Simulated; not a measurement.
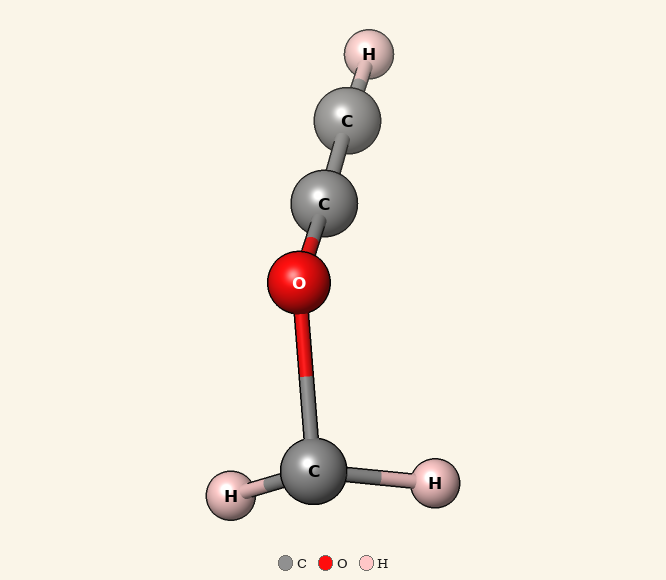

Depth is shown by fading: the farther an atom, the more it takes the colour of the background. Charge −1, singlet. Computed geometry: PBE0-D4/def2-TZVPD optimisation. No frequency run is at hand to confirm it as a minimum.

List the symmetry elements and name the point group.

Answer. It has 1 mirror plane, so the point group is Cs. The group has 2 operations. The geometry is achiral, and symmetry allows a dipole moment.

Cost: a run of the PBE0-D4/def2-TZVPD calculation behind this (7 atoms in its input) took 32 s of wall time on 2 threads of Arm Neoverse V1. The host was shared, and the program was a development build.
